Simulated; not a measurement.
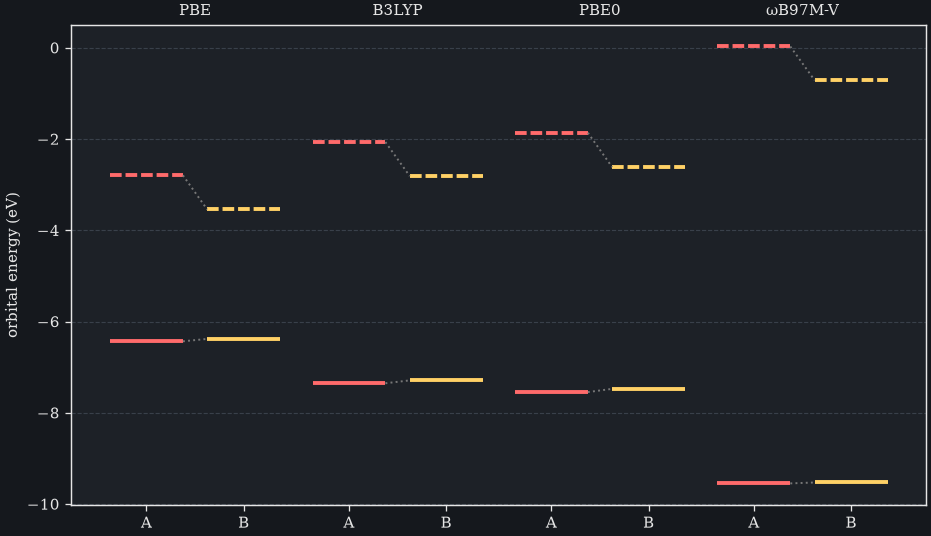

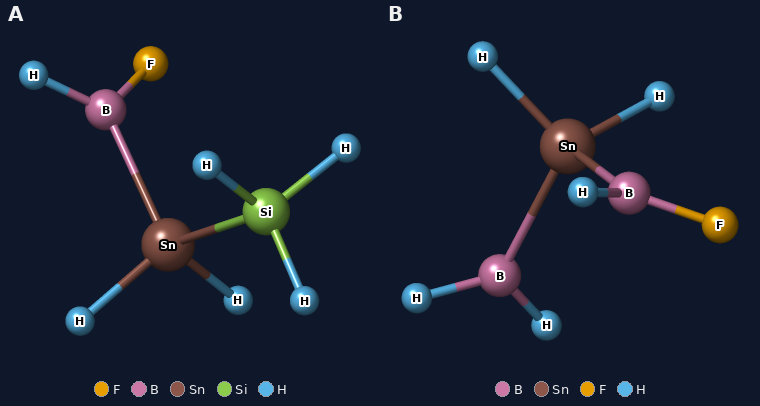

One change: A, BSnSiH₆F (SMILES F[BH][SnH2][SiH3]), becomes B, B₂SnH₅F (SMILES [BH2][SnH2][BH]F). SiH₃ on Sn is replaced by BH₂. HOMO (solid) and LUMO (dashed) computed in def2-TZVPP at PBE0-D4/def2-TZVP geometries, both minima by their frequencies, gas phase. Empty levels above zero depend strongly on the basis.

> What does the change do to HOMO and LUMO?

PBE: the HOMO rises by 0.05 eV, the LUMO falls by 0.75 eV, and the separation goes from 3.64 to 2.84 eV. B3LYP: the HOMO rises by 0.06 eV, the LUMO falls by 0.74 eV, and the separation goes from 5.29 to 4.48 eV. PBE0: the HOMO rises by 0.07 eV, the LUMO falls by 0.75 eV, and the separation goes from 5.68 to 4.86 eV. ωB97M-V: the HOMO rises by 0.02 eV, the LUMO falls by 0.74 eV, and the separation goes from 9.58 to 8.82 eV.

> Do the functionals agree on the effect?

They agree on the direction for both levels; the HOMO shift lies between 0.02 and 0.07 eV and the LUMO shift between −0.75 and −0.74 eV, while the separations themselves differ by up to 6.0 eV between functionals.

Note: core potentials past krypton; spin-orbit coupling is left out, and with Sn it can shift these values; one conformer of each flexible molecule.
